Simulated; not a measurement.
**TiH: a trial structure relaxed**

Aim: relax a trial structure of TiH and see where it ends.

Computed with an electronic-structure code (DFT PBE, scalar-relativistic, plane waves, PAW, unless a step's input says otherwise).

1 further run of the same task is left out (it didn't finish).

### Step 1. Starting point

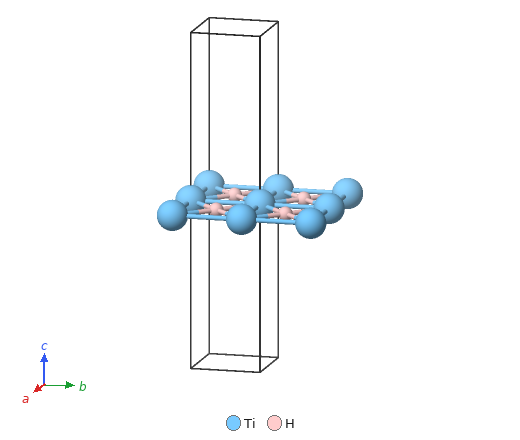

The starting structure, seen slightly off an axis (titanium blue, hydrogen pink). 2×2×1 cells are drawn. Atoms on the faces are drawn again on the opposite ones.

Structure file:

```
Ti H
1.0
     2.91260    0.00000    0.00000
     0.00000    2.91260    0.00000
     0.00000    0.00000   14.00000
Ti H
1 1
Direct
  0.00000 0.00000 0.50000
  0.50000 0.50000 0.50000
```

Recipe of the guess: random sheet by layer group and Wyckoff sites. The dimensions are guesses.

It is a sheet, periodic along a and b, with vacuum along c; volumes and pressures of the box carry no meaning, and space groups named for it are those of the box.

### Step 2. A first look at the guess

Contents of input.yaml:

```yaml
crystal:
  lattice:
    - [2.912603, 0.0, 0.0]
    - [0.0, 2.912603, 0.0]
    - [0.0, 0.0, 14.0]
  atoms:
    - { symbol: Ti, position: [0.0, 0.0, 0.5] }
    - { symbol: H, position: [0.5, 0.5, 0.5] }
  periodic: [true, true, false]
basis:
  ecutwfc: 420
kpoints:
  mp_grid: { grid: [6, 6, 1] }
hamiltonian:
  xc: pbe
scf:
  occupations: { method: gaussian, width: 0.1 }
  lower_state_search: "off"
output:
  forces: true
  stress: true
  eigenvalues: true
```

Command:

```console
$ dft run input.yaml --threads 1 --pin off --max-ram 2048MiB --backend cpu --events-out ev --progress --plain --runs-dir out
```

Output, shortened:

```text
Warning: crystal.periodic: the lattice vector that does not repeat stood 0.000° off the slab's normal, 14.000 Å along it as the deck builds it. The run solves the slab on a vector along the normal, 23.800 Å long, with every atom where it was (on the deck's vector they left 14.00 Å outside [...]
Warning: RAYON_NUM_THREADS=1 ignored (pool sized by the plan → 1); use --threads N
[...]
Pseudopotentials: kind: paw
Pseudopotential: Ti, paw, valence charge 12, recommended cutoff 420 eV (normal), Ti.paw
Pseudopotential: H, paw, valence charge 1, recommended cutoff 420 eV (normal), H.paw
Functional definition: PBE
[...]
Crystal: 2 atoms, lattice volume = 201.901 Å³
Basis set: ecut = 420 eV, 3907 PW (Γ), exchange–correlation on 40×40×320 points (8 copies of the dense FFT grid, shifted against one another)
Bands: 11, of which v1, the nominal top of the filled ones, is band 7 counted from 1 (6 counted from 0)
Symmetry: 16 space group operations
Space group: P4/mmm (ITA 123), of the structure as read, at distance tolerance 5.9e-5 Å
k-points: 10 of 36
[...]
SCF iter   1: F=—  HF=-2513.974510 eV  |F-HF|=—  |Δ(HF+E_count)|=         —  Δρ=5.62e-3  dr2=1.13e-1  ethr=1.77e-3  ⟨swp⟩=7.4  Hψ=812  notcnv=0
[...]
SCF iter   9: F=-2513.968376 eV  HF=-2513.968376 eV  |F-HF|=2.96e-8  |Δ(HF+E_count)|=   1.63e-7  Δρ=2.37e-6  dr2=1.98e-8  ethr=7.69e-10  ⟨swp⟩=9.9  Hψ=636  notcnv=0
[...]
SCF converged after 9 iterations
Free energy (F): -2513.968376 eV
[...]
E sigma→0 (E₀):  -2513.947374 eV
Entropy (-TS):   -0.042004 eV (-21.002 meV/atom)
Fermi energy:    -3.960446 eV
[...]
--- Forces (eV/Å), atoms counted from 1 ---
  atom   1  Ti     0.00000000    -0.00000000     0.00000000
  atom   2  H      0.00000000    -0.00000000     0.00000000
[...]
--- 2D stress c σ (N/m, compression-positive) ---
       -5.511155      -0.000000       0.000000
       -0.000000      -5.511155       0.000000
        0.000000       0.000000       0.000000
  P = ½ c Tr σ = -5.5112 N/m
--- Band table (eV; the first three rows and the last of 10) ---
  k-point 0: bands = ["-60.9489", "-37.4867", "-36.9060", "-36.9060", "-11.0398", "-4.6830", "-4.2344", "-3.8588", "-2.0590", "-2.0590", "-1.1883"]
[...]
```

Wall time 2 s (1 thread of Arm Neoverse V2, shared host); peak memory 0.34 GiB.

Read-out: largest force 0.00 eV/Å, gap on this mesh none (metal). A guess like this is first relaxed loosely on the coarse mesh.

### Step 3. Rough relaxation on the coarse mesh

input.yaml, as its differences from that of step 2:

```diff
@@ -22 +22,6 @@
   eigenvalues: true
+relax:
+  adjacent_minimum: "off"
+  f_tol: 0.04
+  max_steps: 70
+  cell: { stress_2d_tol: 0.16 }
```

Command:

```console
$ dft run input.yaml --threads 1 --pin off --max-ram 2048MiB --backend cpu --events-out ev --progress --plain --runs-dir out
```

Output, shortened:

```text
Warning: crystal.periodic: the lattice vector that does not repeat stood 0.000° off the slab's normal, 14.000 Å along it as the deck builds it. The run solves the slab on a vector along the normal, 23.800 Å long, with every atom where it was (on the deck's vector they left 14.00 Å outside [...]
Warning: RAYON_NUM_THREADS=1 ignored (pool sized by the plan → 1); use --threads N
[...]
[... 4 set-up lines as earlier in the session ...]
[...]
Crystal: 2 atoms, lattice volume = 201.901 Å³
Basis set: ecut = 420 eV, 3907 PW (Γ), exchange–correlation on 40×40×320 points (8 copies of the dense FFT grid, shifted against one another)
Bands: 11, of which v1, the nominal top of the filled ones, is band 7 counted from 1 (6 counted from 0)
[... 2 set-up lines as earlier in the session ...]
k-points: 10 of 36
[...]
--- Forces (eV/Å), atoms counted from 1 ---
  atom   1  Ti     0.00000000     0.00000000     0.00000000
  atom   2  H      0.00000000     0.00000000     0.00000000
[...]
--- 2D stress c σ (N/m, compression-positive) ---
        0.038180       0.000000      -0.000000
        0.000000       0.038180      -0.000000
       -0.000000      -0.000000       0.000000
  P = ½ c Tr σ = 0.0382 N/m
--- Band table (eV; the first three rows and the last of 10) ---
  k-point 0: bands = ["-61.0539", "-37.4827", "-36.9025", "-36.9025", "-12.1340", "-5.4192", "-4.7253", "-4.2692", "-1.8046", "-1.8046", "-0.8667"]
[...]
--- Relaxed structure (4 steps of the walk, 4 accepted, 1 SCFs on fresh bases) ---
  F+E_penalty+E_count = -2514.19819068 eV   max|allowed force component| = 5.916e-31 eV/Å   (the final SCF, on the basis selected at the relaxed cell)
  cell:  # Å, volume = 174.0283 Å³
    - [2.7040923382340663, -1.6733237665495939e-34, 4.8349660882001245e-182]
    - [-1.6733237665495939e-34, 2.7040923382340663, 4.483172344664054e-113]
    - [3.9508368596462674e-181, 3.6633726533621127e-112, 23.8]
  atoms:
    - { symbol: Ti, position: [2.0663753612181653e-36, -1.6531006831043541e-35, 0.2941176470588236] }
    - { symbol: H, position: [0.49999999999999994, 0.49999999999999994, 0.2941176470588236] }
```

It took 11 s on 1 thread of Arm Neoverse V2, shared host; peak memory 0.36 GiB.

The steps of the relaxation:

| step | energy from step 1 (eV/cell) | largest force component (eV/Å) | area (Å²) |
| --- | --- | --- | --- |
| 1 | 0.0000 | 0.0000 | 8.483 |
| 2 | -0.2049 | 0.0000 | 7.676 |
| 3 | -0.2281 | 0.0000 | 7.190 |
| 4 | -0.2316 | 0.0000 | 7.312 |
| 5 | -0.2298 | 0.0000 | 7.312 |

Step 1 is the start. The plane-wave basis is chosen anew at step 5, where the geometry repeats and the energy can jump. The program itself set the box along c to 23.8 Å, to cut off the images.

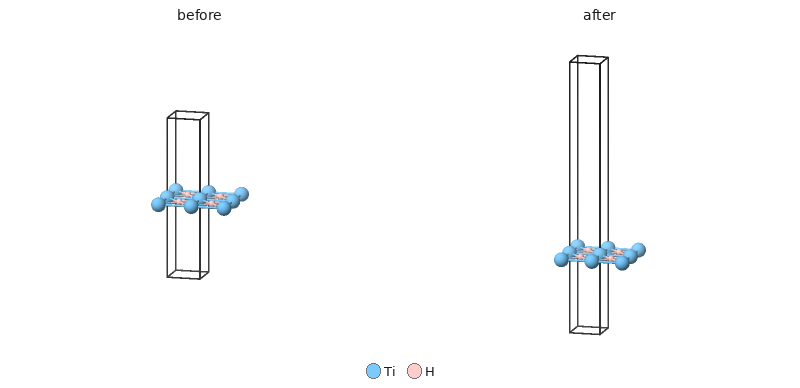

The sheet before (left) and after (right) the relaxation, at one scale.

|  | before | after |
| --- | --- | --- |
| a (Å) | 2.913 | 2.704 |
| b (Å) | 2.913 | 2.704 |
| γ (°) | 90.0 | 90.0 |
| area (Å²/atom) | 4.24 | 3.66 |
| thickness between outermost nuclei (Å) | 0.00 | 0.00 |
| shortest distance (Å) | 2.060 | 1.912 |
| layer group | p4/mmm (No. 61) | p4/mmm (No. 61) |

### Step 4. Spin check on a coarse mesh

Contents of input.yaml:

```yaml
crystal:
  lattice:
    - [2.7040923382, 0.0, 0.0]
    - [0.0, 2.7040923382, 0.0]
    - [0.0, 0.0, 23.8]
  atoms:
    - { symbol: Ti, position: [0.0, 0.0, 0.2941176471], spin: 1.0 }
    - { symbol: H, position: [0.5, 0.5, 0.2941176471] }
  periodic: [true, true, false]
basis:
  ecutwfc: 420
kpoints:
  mp_grid: { grid: [6, 6, 1] }
hamiltonian:
  xc: pbe
scf:
  occupations: { method: gaussian, width: 0.1 }
  lower_state_search: "off"
output:
  forces: true
  stress: true
  eigenvalues: true
  populations: true
magnetization:
  spin_polarized: true
```

Command:

```console
$ dft run input.yaml --threads 1 --pin off --max-ram 2048MiB --backend cpu --events-out ev --progress --plain --runs-dir out
```

Output, shortened:

```text
[...]
SCF converged after 16 iterations
an eigenvalue changed by more than its tolerance at an iteration that met the thresholds in force, so the SCF went on 1 time: the last check found none over its tolerance
Magnetization: 1.0533 μB (7.0267 up, 5.9733 down)
Absolute magnetization: 1.0623 μB (∫|ρ↑−ρ↓|, with the PAW one-centre terms)
Spin contamination: 0.0009 ħ² per cell (⟨S²⟩ above its minimum at these occupations)
Per-site moments (μB) at R_I (Å): [(0.4062966781918392, 0.7887338370845205), (0.018445653602327135, 0.7887338370845205)]
Free energy (F): -2514.258323 eV
[...]
E sigma→0 (E₀):  -2514.254637 eV
Entropy (-TS):   -0.007372 eV (-3.686 meV/atom)
Fermi energy:    -4.081593 eV
[...]
--- Forces (eV/Å), atoms counted from 1 ---
  atom   1  Ti     0.00000000     0.00000000     0.00000000
  atom   2  H      0.00000000    -0.00000000     0.00000000
[...]
--- 2D stress c σ (N/m, compression-positive) ---
        0.463204       0.000000       0.000000
        0.000000       0.463204       0.000000
        0.000000       0.000000       0.000000
  P = ½ c Tr σ = 0.4632 N/m
--- Band table (eV; the first three rows and the last of 20) ---
  k-point 0 ↑: bands = ["-61.1374", "-37.6131", "-36.9721", "-36.9721", "-12.1784", "-5.6230", "-5.0005", "-4.5727", "-1.9418", "-1.9418", "-0.8524"]
[...]
--- Löwdin populations: 2 sites ---
  site symbol       q [e]    m [muB]
     0     Ti     11.5431     0.9343
     1      H      1.2628    -0.0095
  spilling = 0.014929 (of n_electrons = 13.000000)
```

Wall time 6.4 s (1 thread of Arm Neoverse V2, shared host); peak memory 0.37 GiB.

Per atom:

| atom | moment in the atom's sphere (μB) | Löwdin electrons |
| --- | --- | --- |
| Ti1 | 0.41 | 11.54 |
| H2 | 0.02 | 1.26 |

The Löwdin counts miss 0.19 of the 13 electrons, which the atomic orbitals do not span, so they are no charges.

The same cell is solved with trial moments on Ti. The largest site moment that stays is 0.41 μB and the cell's total 1.05 μB. The workflow keeps spin only above 0.25 μB on a site, so spin is kept from here on.

[end of part 1 of 2]
